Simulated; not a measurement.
**BFH₃NSi with the probe HF: a probe moved round a molecule**

A grid of calculations on BFH₃NSi (SMILES F[SiH]1BN1) with the probe HF, to see where the energy is lowest and how it rises around there.

Method: RHF/def2-SVP; program: unnamed code.

### 1 Where the work starts

SMILES `F[SiH]1BN1`, 7 atoms, charge 0, spin multiplicity 1.

Atoms are counted from 1 here; the program's logs count them from 0.

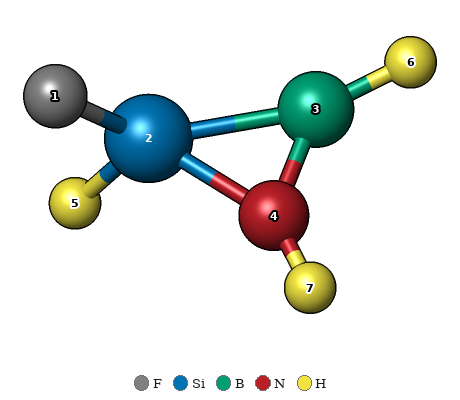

The starting geometry (fluorine grey, silicon blue, boron teal, nitrogen red, hydrogen yellow); atoms are numbered from 1 in the order of the file.

Coordinates:

```xyz
7

F    -1.3885   -1.6606   -0.6740
Si   -0.8363   -0.1290   -0.4480
B     0.2209    0.4354    1.0671
N     0.8932    0.0120   -0.0870
H    -1.3000    0.6239   -1.6560
H     0.5371    0.8212    2.1677
H     1.8736   -0.1029   -0.3697
```

This geometry comes from a loose relaxation at PBE in a small basis, which is not shown.

### 2 Geometry optimisation

input.yaml reads:

```yaml
crystal:
  periodic: [false, false, false]
  atoms:
    - { symbol: F, position_ang: [-1.388505, -1.660561, -0.674033] }
    - { symbol: Si, position_ang: [-0.83626, -0.128984, -0.448018] }
    - { symbol: B, position_ang: [0.220896, 0.435432, 1.067077] }
    - { symbol: "N", position_ang: [0.893176, 0.011952, -0.087037] }
    - { symbol: H, position_ang: [-1.300012, 0.62386, -1.656025] }
    - { symbol: H, position_ang: [0.537092, 0.821168, 2.167712] }
    - { symbol: H, position_ang: [1.873613, -0.102887, -0.369676] }
basis:
  gaussian: { orbitals: def2-SVP }
hamiltonian:
  xc: hf
output:
  forces: true
relax:
  f_tol: 0.003
  max_steps: 120
```

The run is started by

```
$ dft run input.yaml --threads 1 --pin off --max-ram 2560MiB --backend cpu --events-out ev --progress --plain --runs-dir out
```

Log, cut to the lines that bear on the results:

```text
Warning: RAYON_NUM_THREADS=1 ignored (pool sized by the plan → 1); use --threads N
[...]
Functional definition: HF
[...]
793 factors; integrals over basis functions are off by at most 5.2e-4 eV
[...]
mean field -12764.03586030 eV, -469.0696660920 hartree, gradient 3.1e-5 eV, S^2 0.000000; 0 other end points of the search recorded, 0 dependent functions left out
[...]
reference -12764.03586030 eV, -469.0696660920 hartree; 19, 19 occupied and 56, 56 virtual orbitals, 793 factors
relax step   1: F+E_penalty+E_count = -12764.03586030 eV  Δ(F+E_penalty+E_count) = +0.000e0 eV  max|allowed force component| = 1.117e0 eV/Å  Δτ_max = 0.0000 Å  (36 SCF iters, accepted)
[...]
relax step   7: F+E_penalty+E_count = -12764.11649644 eV  Δ(F+E_penalty+E_count) = -5.634e-6 eV  max|allowed force component| = 5.832e-3 eV/Å  Δτ_max = 0.0013 Å  (25 SCF iters, accepted)
[...]
relax step   8: F+E_penalty+E_count = -12764.11650084 eV  Δ(F+E_penalty+E_count) = -4.398e-6 eV  max|allowed force component| = 1.979e-3 eV/Å  Δτ_max = 0.0007 Å  (23 SCF iters, accepted)
793 factors; integrals over basis functions are off by at most 4.5e-4 eV
[...]
mean field -12764.11650084 eV, -469.0726295770 hartree, gradient 8.3e-5 eV, S^2 0.000000; 1 other end points of the search recorded, 0 dependent functions left out
[...]
reference -12764.11650084 eV, -469.0726295770 hartree; 19, 19 occupied and 56, 56 virtual orbitals, 793 factors
Total energy: -12764.11650084 eV, -469.0726295770 hartree
Atom 0 at    -1.361427    -1.629081    -0.672344 Å, force    -0.000116    -0.000401    -0.000201 eV/Å
Atom 1 at    -0.798507    -0.132675    -0.465833 Å, force     0.000135     0.000011     0.000886 eV/Å
Atom 2 at     0.209728     0.435839     1.053930 Å, force    -0.000609     0.000656     0.001342 eV/Å
Atom 3 at     0.881154     0.006041    -0.087904 Å, force     0.000716    -0.000122    -0.001979 eV/Å
Atom 4 at    -1.312401     0.616727    -1.617634 Å, force     0.000455     0.000118     0.000007 eV/Å
Atom 5 at     0.538953     0.816373     2.132834 Å, force    -0.000352     0.000001     0.000075 eV/Å
Atom 6 at     1.842501    -0.113243    -0.343049 Å, force    -0.000229    -0.000264    -0.000130 eV/Å
Dipole moment:     0.317993     0.255593    -0.076240 e Å
```

It took 20 s on 1 thread of Arm Neoverse N1, shared host; peak memory 0.13 GiB.

Step by step:

```
step  energy from step 1 (eV)  largest force component (eV/Å)
   1                   0.0000                          1.1168
   2                  -0.0644                          0.5732
   3                  -0.0790                          0.1273
   4                  -0.0803                          0.0875
   5                  -0.0806                          0.0289
   6                  -0.0806                          0.0091
   7                  -0.0806                          0.0058
   8                  -0.0806                          0.0020
```

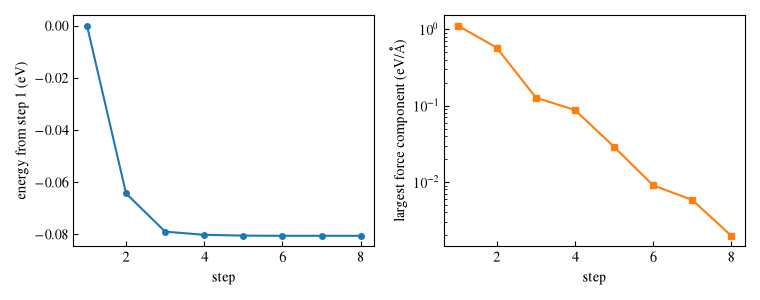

Energy and force, step by step.

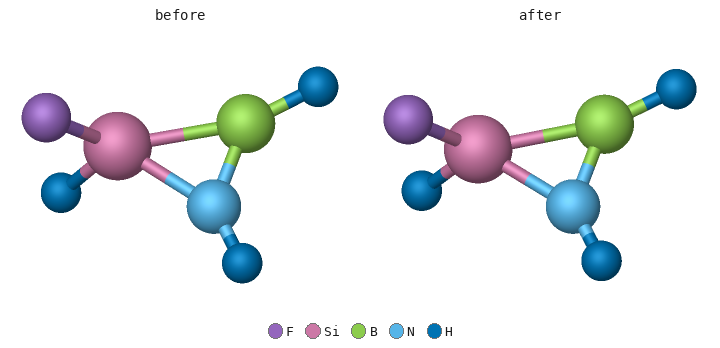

The geometry before (left) and after (right).

Close pairs (by a distance rule), those that changed most:

```
  bond  before (Å)  after (Å)  change (Å)
Si2–N4       1.772      1.727      -0.045
F1–Si2       1.644      1.612      -0.032
Si2–H5       1.497      1.467      -0.030
 N4–H7       1.027      1.002      -0.025
Si2–B3       1.932      1.910      -0.021
 B3–H6       1.208      1.190      -0.018
 B3–N4       1.401      1.393      -0.009
```

### 3 Reference run: HF, relaxed

input.yaml reads:

```yaml
crystal:
  periodic: [false, false, false]
  atoms:
    - { symbol: F, position_ang: [0.0, 0.0, 0.038811] }
    - { symbol: H, position_ang: [0.0, 0.0, 0.971189] }
basis:
  gaussian: { orbitals: def2-SVP }
hamiltonian:
  xc: hf
output:
  forces: true
relax:
  f_tol: 0.003
  max_steps: 120
```

The run is started by

```
$ dft run input.yaml --threads 1 --pin off --max-ram 2560MiB --backend cpu --events-out ev --progress --plain --runs-dir out
```

Log, cut to the lines that bear on the results:

```text
Warning: RAYON_NUM_THREADS=1 ignored (pool sized by the plan → 1); use --threads N
[...]
[... 1 set-up line as earlier in the session ...]
[...]
191 factors; integrals over basis functions are off by at most 3.6e-4 eV
[...]
mean field -2719.27760777 eV, -99.9316088928 hartree, gradient 2.5e-5 eV, S^2 0.000000; 0 other end points of the search recorded, 0 dependent functions left out
[...]
reference -2719.27760777 eV, -99.9316088928 hartree; 5, 5 occupied and 14, 14 virtual orbitals, 191 factors
relax step   1: F+E_penalty+E_count = -2719.27760777 eV  Δ(F+E_penalty+E_count) = +0.000e0 eV  max|allowed force component| = 2.014e0 eV/Å  Δτ_max = 0.0000 Å  (26 SCF iters, accepted)
[...]
relax step   4: F+E_penalty+E_count = -2719.31088089 eV  Δ(F+E_penalty+E_count) = -4.009e-6 eV  max|allowed force component| = 9.255e-3 eV/Å  Δτ_max = 0.0002 Å  (14 SCF iters, accepted)
[...]
relax step   5: F+E_penalty+E_count = -2719.31088150 eV  Δ(F+E_penalty+E_count) = -6.032e-7 eV  max|allowed force component| = 7.587e-6 eV/Å  Δτ_max = 0.0001 Å  (14 SCF iters, accepted)
191 factors; integrals over basis functions are off by at most 3.2e-4 eV
mean field -2719.31088150 eV, -99.9328316799 hartree, gradient 5.3e-6 eV, S^2 0.000000; 1 other end points of the search recorded, 0 dependent functions left out
[...]
reference -2719.31088150 eV, -99.9328316799 hartree; 5, 5 occupied and 14, 14 virtual orbitals, 191 factors
Total energy: -2719.31088150 eV, -99.9328316799 hartree
Atom 0 at     0.000000     0.000000     0.054708 Å, force    -0.000000     0.000000     0.000008 eV/Å
Atom 1 at    -0.000000    -0.000000     0.955292 Å, force     0.000000    -0.000000    -0.000008 eV/Å
Dipole moment:     0.000000    -0.000000     0.406840 e Å
```

It took 0.78 s on 1 thread of Arm Neoverse N1, shared host; peak memory 0.072 GiB.

The steps of the relaxation:

```
step  energy from step 1 (eV)  largest force component (eV/Å)
   1                   0.0000                          2.0141
   2                  -0.0326                          0.3012
   3                  -0.0333                          0.0256
   4                  -0.0333                          0.0093
   5                  -0.0333                          0.0000
```

The bond:

```
 bond  before (Å)  after (Å)  change (Å)
F1–H2       0.932      0.901      -0.032
```

### 4 The grid

The probe is moved over a plane parallel to the molecule's main plane, 5.04 Å above it (x and y are the axes of that plane, centred on the molecule).

The axes are (1) x of the probe's F atom: 21 values from −3.70 Å; (2) y of the probe's F atom: 17 values from −2.96 Å.

Nothing else is relaxed (molecule and probe rigid, the probe upright with F nearest the plane). Energies count from molecule and probe far apart, each relaxed in its own basis (no counterpoise correction). Points are written as (first, second).

The probe HF moves over a plane: parallel to the molecule's main plane, 5.04 Å above it. The molecule is turned into the frame of its main axes, as the inputs below show.

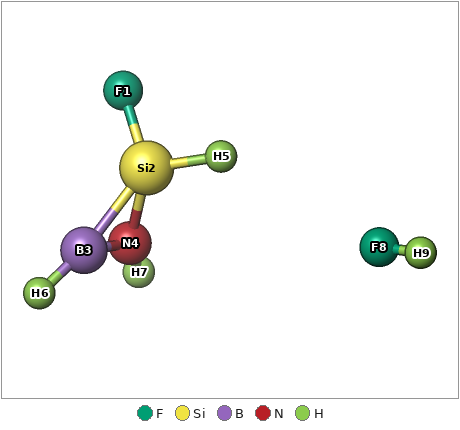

The geometry at (−0.37 Å, −1.11 Å).

Below, 3 of the grid's runs; all are launched alike.

### 5 Point (−0.37 Å, −1.11 Å)

input.yaml reads:

```yaml
crystal:
  periodic: [false, false, false]
  atoms:
    - { symbol: F, position_ang: [1.786406, 0.012023, -0.299203] }
    - { symbol: Si, position_ang: [0.422644, 0.124099, 0.553057] }
    - { symbol: B, position_ang: [-1.271071, 0.605257, -0.188053] }
    - { symbol: "N", position_ang: [-0.937979, -0.741379, -0.065802] }
    - { symbol: H, position_ang: [0.831971, -0.130078, 1.938763] }
    - { symbol: H, position_ang: [-2.205045, 1.207623, -0.614758] }
    - { symbol: H, position_ang: [-1.383872, -1.60683, -0.301788] }
    - { symbol: F, position_ang: [-0.37, -1.11, 5.04] }
    - { symbol: H, position_ang: [-0.37, -1.11, 5.940583] }
basis:
  gaussian: { orbitals: def2-SVP }
hamiltonian:
  xc: hf
output:
  forces: true
```

The run is started by

```
$ dft run input.yaml --threads 1 --pin off --max-ram 2560MiB --backend cpu --events-out ev --progress --plain --runs-dir out
```

Log, cut to the lines that bear on the results:

```text
Warning: RAYON_NUM_THREADS=1 ignored (pool sized by the plan → 1); use --threads N
[...]
[... 1 set-up line as earlier in the session ...]
[...]
916 factors; integrals over basis functions are off by at most 1.4e-3 eV
[...]
mean field -15483.44272865 eV, -569.0060252235 hartree, gradient 2.5e-5 eV, S^2 0.000000; 0 other end points of the search recorded, 0 dependent functions left out
[...]
reference -15483.44272865 eV, -569.0060252235 hartree; 24, 24 occupied and 70, 70 virtual orbitals, 916 factors
Total energy: -15483.44272865 eV, -569.0060252235 hartree
Atom 0 at     1.786406     0.012023    -0.299203 Å, force     0.027763     0.004541    -0.043308 eV/Å
Atom 1 at     0.422644     0.124099     0.553057 Å, force    -0.020038    -0.024111     0.112036 eV/Å
Atom 2 at    -1.271071     0.605257    -0.188053 Å, force     0.019742    -0.013809    -0.005449 eV/Å
Atom 3 at    -0.937979    -0.741379    -0.065802 Å, force    -0.014000     0.014155    -0.044961 eV/Å
Atom 4 at     0.831971    -0.130078     1.938763 Å, force    -0.005911     0.011574    -0.017138 eV/Å
Atom 5 at    -2.205045     1.207623    -0.614758 Å, force    -0.010678     0.001089    -0.003036 eV/Å
Atom 6 at    -1.383872    -1.606830    -0.301788 Å, force     0.000371     0.002567     0.018174 eV/Å
Atom 7 at    -0.370000    -1.110000     5.040000 Å, force    -0.003606     0.000892    -0.029201 eV/Å
Atom 8 at    -0.370000    -1.110000     5.940583 Å, force     0.006358     0.003101     0.012884 eV/Å
Dipole moment:    -0.324356    -0.218195     0.576662 e Å
```

Wall time 2.2 s (1 thread of Arm Neoverse N1, shared host); peak memory 0.14 GiB.

Energy on the map's scale: −124 cm⁻¹.

### 6 The run at (0.37 Å, 0.00 Å)

Edit input.yaml of step 5 so:

```diff
@@ -10,4 +10,4 @@
     - { symbol: H, position_ang: [-1.383872, -1.60683, -0.301788] }
-    - { symbol: F, position_ang: [-0.37, -1.11, 5.04] }
-    - { symbol: H, position_ang: [-0.37, -1.11, 5.940583] }
+    - { symbol: F, position_ang: [0.37, 0.0, 5.04] }
+    - { symbol: H, position_ang: [0.37, 0.0, 5.940583] }
 basis:
```

The run is started by

```
$ dft run input.yaml --threads 1 --pin off --max-ram 2560MiB --backend cpu --events-out ev --progress --plain --runs-dir out
```

Log, cut to the lines that bear on the results:

```text
Warning: RAYON_NUM_THREADS=1 ignored (pool sized by the plan → 1); use --threads N
[...]
[... 1 set-up line as earlier in the session ...]
[...]
916 factors; integrals over basis functions are off by at most 1.4e-3 eV
[...]
mean field -15483.44594583 eV, -569.0061434526 hartree, gradient 2.5e-5 eV, S^2 0.000000; 0 other end points of the search recorded, 0 dependent functions left out
[...]
reference -15483.44594583 eV, -569.0061434526 hartree; 24, 24 occupied and 70, 70 virtual orbitals, 916 factors
Total energy: -15483.44594583 eV, -569.0061434526 hartree
Atom 0 at     1.786406     0.012023    -0.299203 Å, force     0.028023     0.003097    -0.055926 eV/Å
Atom 1 at     0.422644     0.124099     0.553057 Å, force     0.001618    -0.005221     0.146031 eV/Å
Atom 2 at    -1.271071     0.605257    -0.188053 Å, force     0.029493    -0.003436    -0.009117 eV/Å
Atom 3 at    -0.937979    -0.741379    -0.065802 Å, force    -0.032388    -0.011717    -0.046258 eV/Å
Atom 4 at     0.831971    -0.130078     1.938763 Å, force    -0.011548     0.014692    -0.026343 eV/Å
Atom 5 at    -2.205045     1.207623    -0.614758 Å, force    -0.014161    -0.001352    -0.003922 eV/Å
Atom 6 at    -1.383872    -1.606830    -0.301788 Å, force    -0.000661     0.004267     0.012543 eV/Å
Atom 7 at     0.370000     0.000000     5.040000 Å, force    -0.007207    -0.001215    -0.031571 eV/Å
Atom 8 at     0.370000     0.000000     5.940583 Å, force     0.006832     0.000884     0.014563 eV/Å
Dipole moment:    -0.317203    -0.211684     0.587208 e Å
```

Run time: 2.2 s. Hardware: 1 thread of Arm Neoverse N1, shared host; peak memory 0.14 GiB.

That is −150 cm⁻¹ from the zero.

### 7 The run at (−0.74 Å, 0.00 Å)

Edit input.yaml of step 6 so:

```diff
@@ -10,4 +10,4 @@
     - { symbol: H, position_ang: [-1.383872, -1.60683, -0.301788] }
-    - { symbol: F, position_ang: [0.37, 0.0, 5.04] }
-    - { symbol: H, position_ang: [0.37, 0.0, 5.940583] }
+    - { symbol: F, position_ang: [-0.74, 0.0, 5.04] }
+    - { symbol: H, position_ang: [-0.74, 0.0, 5.940583] }
 basis:
```

The run is started by

```
$ dft run input.yaml --threads 1 --pin off --max-ram 2560MiB --backend cpu --events-out ev --progress --plain --runs-dir out
```

Log, cut to the lines that bear on the results:

```text
Warning: RAYON_NUM_THREADS=1 ignored (pool sized by the plan → 1); use --threads N
[...]
[... 1 set-up line as earlier in the session ...]
[...]
916 factors; integrals over basis functions are off by at most 1.4e-3 eV
[...]
mean field -15483.44335243 eV, -569.0060481468 hartree, gradient 2.5e-5 eV, S^2 0.000000; 0 other end points of the search recorded, 0 dependent functions left out
[...]
reference -15483.44335243 eV, -569.0060481468 hartree; 24, 24 occupied and 70, 70 virtual orbitals, 916 factors
Total energy: -15483.44335243 eV, -569.0060481468 hartree
Atom 0 at     1.786406     0.012023    -0.299203 Å, force     0.032528    -0.000533    -0.044067 eV/Å
Atom 1 at     0.422644     0.124099     0.553057 Å, force    -0.032160    -0.002355     0.114588 eV/Å
Atom 2 at    -1.271071     0.605257    -0.188053 Å, force     0.022093    -0.004895    -0.002756 eV/Å
Atom 3 at    -0.937979    -0.741379    -0.065802 Å, force    -0.011177    -0.006537    -0.044528 eV/Å
Atom 4 at     0.831971    -0.130078     1.938763 Å, force    -0.003976     0.009861    -0.019319 eV/Å
Atom 5 at    -2.205045     1.207623    -0.614758 Å, force    -0.009192     0.000326    -0.003399 eV/Å
Atom 6 at    -1.383872    -1.606830    -0.301788 Å, force    -0.002690     0.004724     0.016771 eV/Å
Atom 7 at    -0.740000     0.000000     5.040000 Å, force    -0.001103    -0.002549    -0.030389 eV/Å
Atom 8 at    -0.740000     0.000000     5.940583 Å, force     0.005678     0.001959     0.013099 eV/Å
Dipole moment:    -0.327276    -0.211003     0.577714 e Å
```

Wall time 2.2 s (1 thread of Arm Neoverse N1, shared host); peak memory 0.14 GiB.

Energy on the map's scale: −129 cm⁻¹.

### 8 Energy over the grid

357 points were computed. Energies in cm⁻¹, from molecule and probe far apart, each relaxed in its own basis (no counterpoise correction); the table lists every other line.

| y of the probe's F atom (Å) ↓, x of the probe's F atom (Å) → | −3.70 | −2.96 | −2.22 | −1.48 | −0.74 | 0.00 | 0.74 | 1.48 | 2.22 | 2.96 | 3.70 |
| --- | --- | --- | --- | --- | --- | --- | --- | --- | --- | --- | --- |
| 2.96 | −16 | −20 | −25 | −30 | −35 | −39 | −38 | −32 | −19 | −5 | 7 |
| 2.22 | −27 | −34 | −41 | −50 | −59 | −66 | −66 | −53 | −32 | −10 | 7 |
| 1.48 | −38 | −48 | −59 | −72 | −88 | −102 | −103 | −85 | −51 | −16 | 8 |
| 0.74 | −48 | −59 | −73 | −91 | −116 | −135 | −135 | −114 | −71 | −23 | 10 |
| 0.00 | −55 | −67 | −81 | −101 | −129 | −148 | −146 | −125 | −80 | −25 | 12 |
| −0.74 | −60 | −70 | −82 | −99 | −123 | −141 | −139 | −116 | −72 | −19 | 15 |
| −1.48 | −62 | −71 | −80 | −90 | −104 | −115 | −113 | −90 | −49 | −9 | 17 |
| −2.22 | −63 | −71 | −77 | −81 | −84 | −85 | −77 | −56 | −28 | −2 | 15 |
| −2.96 | −62 | −69 | −74 | −75 | −73 | −66 | −54 | −38 | −19 | −2 | 11 |

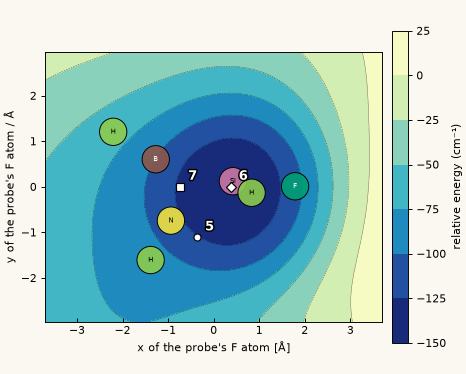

The map; numbers mark the steps of this session that print a point's run. Drawn: filled contours, labelled circles for the molecule's atoms, projected on the plane. Between grid points the surface is interpolated.

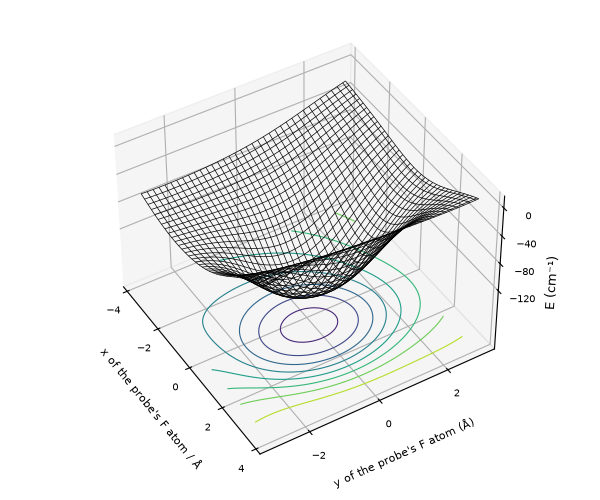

The same map in relief. The picture shows a relief with its contours projected below, any walls above the top of the colour scale cut off. Between grid points the surface is interpolated.

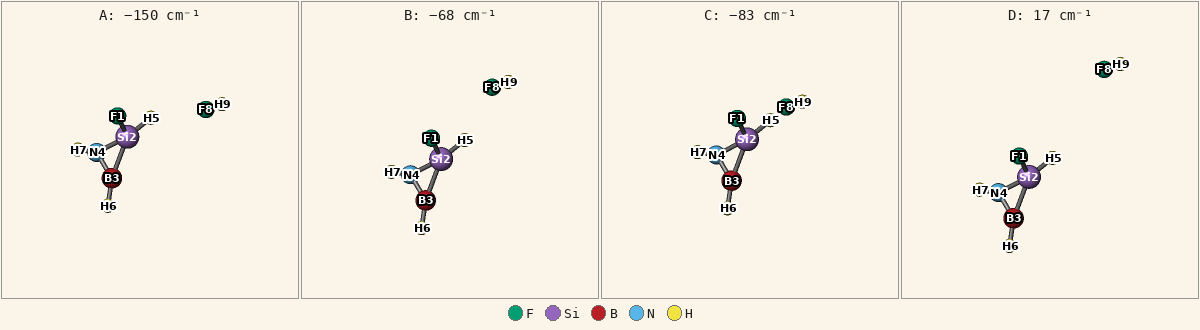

Structures on the grid, at one scale: A at (0.37 Å, 0.00 Å); B at (1.11 Å, −2.22 Å); C at (−1.11 Å, −2.22 Å); D at (3.70 Å, −1.48 Å).

The largest force on an atom (eV/Å) at each point:

```
y of the probe's F atom (Å) ↓, x of the probe's F atom (Å) →  −3.70  −2.96  −2.22  −1.48  −0.74   0.00   0.74   1.48   2.22   2.96   3.70
                                                        2.96  0.034  0.041  0.048  0.056  0.062  0.067  0.067  0.063  0.057  0.050  0.043
                                                        2.22  0.039  0.047  0.057  0.067  0.078  0.085  0.087  0.082  0.073  0.062  0.052
                                                        1.48  0.043  0.052  0.064  0.079  0.095  0.107  0.112  0.105  0.091  0.075  0.061
                                                        0.74  0.046  0.057  0.071  0.090  0.111  0.129  0.136  0.127  0.107  0.085  0.067
                                                        0.00  0.047  0.059  0.074  0.095  0.119  0.140  0.148  0.137  0.114  0.089  0.070
                                                       −0.74  0.047  0.058  0.073  0.092  0.114  0.133  0.140  0.130  0.109  0.086  0.067
                                                       −1.48  0.044  0.054  0.067  0.082  0.098  0.112  0.116  0.109  0.093  0.075  0.061
                                                       −2.22  0.040  0.048  0.058  0.068  0.079  0.086  0.089  0.084  0.074  0.062  0.052
                                                       −2.96  0.035  0.041  0.048  0.054  0.060  0.064  0.065  0.062  0.057  0.050  0.043
```

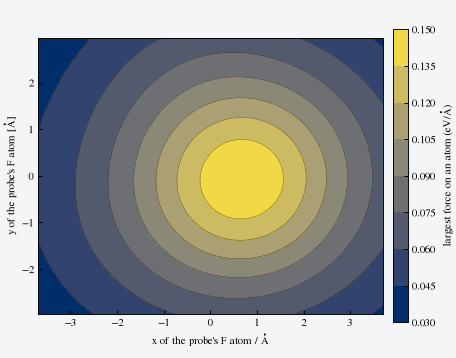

The largest force on an atom over the grid. In the figure: filled contours.

On the same grid, dipole moment (D):

| y of the probe's F atom (Å) ↓, x of the probe's F atom (Å) → | −3.70 | −2.96 | −2.22 | −1.48 | −0.74 | 0.00 | 0.74 | 1.48 | 2.22 | 2.96 | 3.70 |
| --- | --- | --- | --- | --- | --- | --- | --- | --- | --- | --- | --- |
| 2.96 | 3.253 | 3.257 | 3.260 | 3.262 | 3.262 | 3.260 | 3.255 | 3.247 | 3.240 | 3.233 | 3.228 |
| 2.22 | 3.261 | 3.268 | 3.274 | 3.279 | 3.282 | 3.281 | 3.275 | 3.264 | 3.251 | 3.240 | 3.231 |
| 1.48 | 3.269 | 3.279 | 3.288 | 3.298 | 3.306 | 3.310 | 3.304 | 3.288 | 3.267 | 3.249 | 3.236 |
| 0.74 | 3.276 | 3.288 | 3.301 | 3.316 | 3.331 | 3.341 | 3.337 | 3.315 | 3.285 | 3.259 | 3.242 |
| 0.00 | 3.280 | 3.293 | 3.308 | 3.326 | 3.346 | 3.362 | 3.359 | 3.335 | 3.299 | 3.267 | 3.246 |
| −0.74 | 3.281 | 3.294 | 3.309 | 3.326 | 3.345 | 3.360 | 3.358 | 3.335 | 3.300 | 3.268 | 3.248 |
| −1.48 | 3.279 | 3.290 | 3.303 | 3.316 | 3.329 | 3.339 | 3.336 | 3.317 | 3.289 | 3.264 | 3.247 |
| −2.22 | 3.274 | 3.283 | 3.293 | 3.302 | 3.309 | 3.312 | 3.307 | 3.293 | 3.275 | 3.257 | 3.244 |
| −2.96 | 3.268 | 3.275 | 3.282 | 3.287 | 3.290 | 3.289 | 3.284 | 3.275 | 3.263 | 3.251 | 3.242 |

### 9 Summary of results

```
                       quantity                                                                               value
                   lowest point                                                         (0.37 Å, 0.00 Å), −150 cm⁻¹
         highest computed point                                        (3.70 Å, −1.48 Å), 166 cm⁻¹ above the lowest
largest force on an atom (eV/Å)  0.034 at (−3.70 Å, 2.96 Å) to 0.148 at (0.74 Å, 0.00 Å); 0.146 at the lowest point
              dipole moment (D)  3.228 at (3.70 Å, 2.96 Å) to 3.366 at (0.37 Å, −0.37 Å); 3.363 at the lowest point
        time for the whole task                                                     14 min on 1 thread, shared host
```

In words: The lowest computed point is at (0.37 Å, 0.00 Å), −150 cm⁻¹ from molecule and probe far apart, each relaxed in its own basis (no counterpoise correction). The grid shows no well of another kind. The highest computed point, (3.70 Å, −1.48 Å), lies 166 cm⁻¹ above the lowest. Fitted over the points near the minimum, the curvatures are about 0.0042 and 0.0049 eV/Å² along the soft and the stiff direction. No counterpoise correction was made, so wells between separate parts tend to come out somewhat too deep.
